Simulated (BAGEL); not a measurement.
# A workflow on Si2NH6Cl (SMILES N[SiH]([SiH3])Cl)

We compute a single-point energy (HF/cc-pVDZ), then the energy (NEVPT2(2,2)/cc-pVDZ) of Si2NH6Cl. 

The results are computed with BAGEL 1.2.2.

1 further run of the same task is left out (set aside as unsound or not needed).

## Step 1: The structure to begin with

Si2NH6Cl: 10 atoms, total charge 0, spin state singlet. As SMILES, `N[SiH]([SiH3])Cl`. The Si3–H10 distance was set to 2.008 Å, away from the relaxed value. At this shape a bond of the SMILES string is far longer than usual.

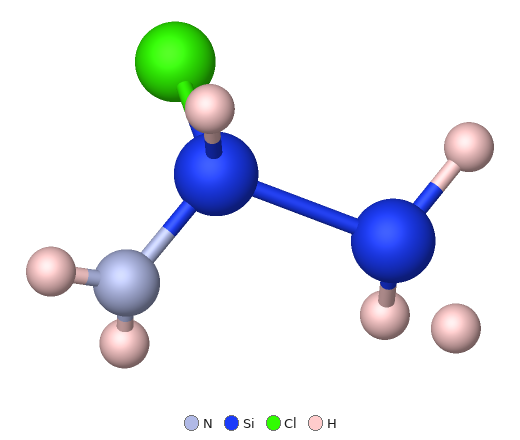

The structure, seen from a chosen angle (nitrogen light blue, silicon blue, chlorine green, hydrogen pink).

## Step 2: The energy at HF/cc-pVDZ (density fitting with svp-jkfit) (run 1)

input.json reads:

```json
{ "bagel" : [

{
  "title" : "molecule",
  "basis" : "cc-pvdz.json",
  "df_basis" : "svp-jkfit",
  "angstrom" : false,
  "geometry" : [
    { "atom" : "N", "xyz" : [    -1.79553651,     2.70421698,    -1.19949421 ] },
    { "atom" : "Si", "xyz" : [    -1.01753626,    -0.34958044,    -1.87620513 ] },
    { "atom" : "Si", "xyz" : [     0.43131676,    -2.34361944,     1.78665101 ] },
    { "atom" : "Cl", "xyz" : [    -4.00500429,    -2.54204069,    -3.20600541 ] },
    { "atom" : "H", "xyz" : [    -2.86587738,     3.11409858,     0.32079046 ] },
    { "atom" : "H", "xyz" : [    -2.09260145,     3.95502670,    -2.60526147 ] },
    { "atom" : "H", "xyz" : [     0.83023794,    -0.28230619,    -3.98041517 ] },
    { "atom" : "H", "xyz" : [     0.79830157,    -5.08712383,     1.31705407 ] },
    { "atom" : "H", "xyz" : [    -1.48505450,    -2.00913792,     3.81980735 ] },
    { "atom" : "H", "xyz" : [     3.70934341,    -0.81749552,     2.93928001 ] }
  ]
},

{ "title" : "hf" },

{ "title" : "print", "file" : "orbitals.molden", "orbitals" : true }

]}
```

The basis set cc-pVDZ is read from a file made from the Basis Set Exchange's data (not shown).

On the command line:

```bash
$ BAGEL_NUM_THREADS=1 BAGEL input.json > input.out
```

Log:

```text
* using 1 threads per process

  ===============================================================
  ===============================================================

  *** Geometry ***

  { "atom" : "N", "xyz" : [     -1.795537,      2.704217,     -1.199494 ] },
  { "atom" : "Si", "xyz" : [     -1.017536,     -0.349580,     -1.876205 ] },
  { "atom" : "Si", "xyz" : [      0.431317,     -2.343619,      1.786651 ] },
  { "atom" : "Cl", "xyz" : [     -4.005004,     -2.542041,     -3.206005 ] },
  { "atom" : "H", "xyz" : [     -2.865877,      3.114099,      0.320790 ] },
  { "atom" : "H", "xyz" : [     -2.092601,      3.955027,     -2.605261 ] },
  { "atom" : "H", "xyz" : [      0.830238,     -0.282306,     -3.980415 ] },
  { "atom" : "H", "xyz" : [      0.798302,     -5.087124,      1.317054 ] },
  { "atom" : "H", "xyz" : [     -1.485054,     -2.009138,      3.819807 ] },
  { "atom" : "H", "xyz" : [      3.709343,     -0.817496,      2.939280 ] },

  Number of auxiliary basis functions:      569

  Since a DF basis is specified, we compute 2- and 3-index integrals:
    o Being stored without compression. Storage requirement is 0.044 GB

  Number of basis functions:       98
  Number of electrons      :       58

    * METHOD: MOLECULE                             0.45

  *** RHF ***

  === Nuclear Repulsion ===
   272.4094524785

      * DIIS with orbital gradients will be used.

  === RHF iteration (cc-pvdz.json) ===
      0      -1095.13279969          0.01345045           0.16
      1      -1095.28449050          0.00808648           0.14
      2      -1095.33479673          0.00128393           0.13
      3      -1095.33686823          0.00021588           0.12
      4      -1095.33694251          0.00005666           0.12
      5      -1095.33694701          0.00001201           0.12
      6      -1095.33694729          0.00000354           0.12
      7      -1095.33694732          0.00000107           0.13
      8      -1095.33694732          0.00000036           0.13
      9      -1095.33694732          0.00000011           0.15
     10      -1095.33694732          0.00000003           0.13
     11      -1095.33694732          0.00000001           0.12
    * SCF iteration converged.

    * Permanent dipole moment:
           (    0.177841,    -0.686639,    -0.092319) a.u.

    * METHOD: HF                                   1.87

    * METHOD: PRINT                                0.04

  ===============================================================
```

Run time: 2.8 s. Hardware: 1 thread of AMD EPYC 7R43 (Zen 3), shared host; peak memory 0.17 GiB.

## Step 3: A single-point energy at NEVPT2(2,2)/cc-pVDZ (density fitting with svp-jkfit) (run 2)

nevpt2.json reads:

```json
{ "bagel": [

{
  "title": "molecule",
  "basis": "cc-pvdz.json",
  "df_basis": "svp-jkfit",
  "geometry": [
    { "atom": "N", "xyz": [ -1.79553651,  2.70421698, -1.19949421 ] },
    { "atom": "Si", "xyz": [ -1.01753626, -0.34958044, -1.87620513 ] },
    { "atom": "Si", "xyz": [  0.43131676, -2.34361944,  1.78665101 ] },
    { "atom": "Cl", "xyz": [ -4.00500429, -2.54204069, -3.20600541 ] },
    { "atom": "H", "xyz": [ -2.86587738,  3.11409858,  0.32079046 ] },
    { "atom": "H", "xyz": [ -2.09260145,  3.95502670, -2.60526147 ] },
    { "atom": "H", "xyz": [  0.83023794, -0.28230619, -3.98041517 ] },
    { "atom": "H", "xyz": [  0.79830157, -5.08712383,  1.31705407 ] },
    { "atom": "H", "xyz": [ -1.48505450, -2.00913792,  3.81980735 ] },
    { "atom": "H", "xyz": [  3.70934341, -0.81749552,  2.93928001 ] }
  ]
},
{ "title": "hf" },
{ "title": "casscf", "nstate": 1, "nact": 2, "nclosed": 28, "active": [29, 30], "maxiter": 200, "natocc": true },
{ "title": "nevpt2", "nstate": 1, "nact": 2, "nclosed": 28, "active": [29, 30], "maxiter": 200, "natocc": true, "ncore": 16 },
{ "title": "print", "file": "orbitals.molden", "orbitals": true }

]}
```

The basis set cc-pVDZ is read from a file made from the Basis Set Exchange's data (not shown).

On the command line:

```bash
$ BAGEL_NUM_THREADS=1 BAGEL nevpt2.json > nevpt2.out
```

Log:

```text
* using 1 threads per process

  ===============================================================
  ===============================================================

  *** Geometry ***

  { "atom" : "N", "xyz" : [     -1.795537,      2.704217,     -1.199494 ] },
  { "atom" : "Si", "xyz" : [     -1.017536,     -0.349580,     -1.876205 ] },
  { "atom" : "Si", "xyz" : [      0.431317,     -2.343619,      1.786651 ] },
[... 6 lines of this table left out ...]
  { "atom" : "H", "xyz" : [      3.709343,     -0.817496,      2.939280 ] },

  Number of auxiliary basis functions:      569

  Since a DF basis is specified, we compute 2- and 3-index integrals:
    o Being stored without compression. Storage requirement is 0.044 GB

  Number of basis functions:       98
  Number of electrons      :       58

    * METHOD: MOLECULE                             0.40

  *** RHF ***

[... 11 lines left out ...]
    * SCF iteration converged.
[... 1 line left out ...]
    * Permanent dipole moment:
[... 27 lines left out ...]
    * Second-order optimization converged. *

     guess   0:   closed 1.                   open ..

  === FCI iteration ===

      0  0     -1095.33610399     6.87e-02      0.00
      1  0     -1095.36188534     2.22e-04      0.00
      2  0 *   -1095.36188573     1.89e-16      0.00

     * ci vector, state   0, <S^2> = 0.0000
       2.     0.9828472720
       .2    -0.1844213654

    * METHOD: CASSCF                               6.53

    * freezing 16 orbitals

  === DF-NEVPT2 calculation ===

    * 3-index integral transformation done
    * assembly done

      NEVPT2 correlation energy:   -0.4876930872      0.23

          (+0)     -0.4582909783
          (+0)'    -0.0043882112
          (+1)     -0.0049728512
          (+1)'    -0.0000000000
          (+2)     -0.0002194698
          (-1)     -0.0137013916
          (-1)'     0.0000000000
          (-2)     -0.0061201852

      NEVPT2 total energy:       -1095.8495788222

    * METHOD: NEVPT2                               0.45

    * METHOD: PRINT                                0.04

  ===============================================================
```

Run time: 9.9 s. Hardware: 1 thread of AMD EPYC 7R43 (Zen 3), shared host; peak memory 0.17 GiB.

## Step 4: What came out

| quantity | value |
| --- | --- |
| run 1, HF/cc-pVDZ: total energy | -1095.33695 Eh |
| run 1, HF/cc-pVDZ: dipole moment | 1.82 D |
| run 1, HF/cc-pVDZ: HOMO energy | -10.62 eV |
| run 1, HF/cc-pVDZ: LUMO energy | 2.47 eV |
| run 1, HF/cc-pVDZ: HOMO–LUMO gap | 13.09 eV |
| run 2, NEVPT2(2,2)/cc-pVDZ: total energy | -1095.84958 Eh |
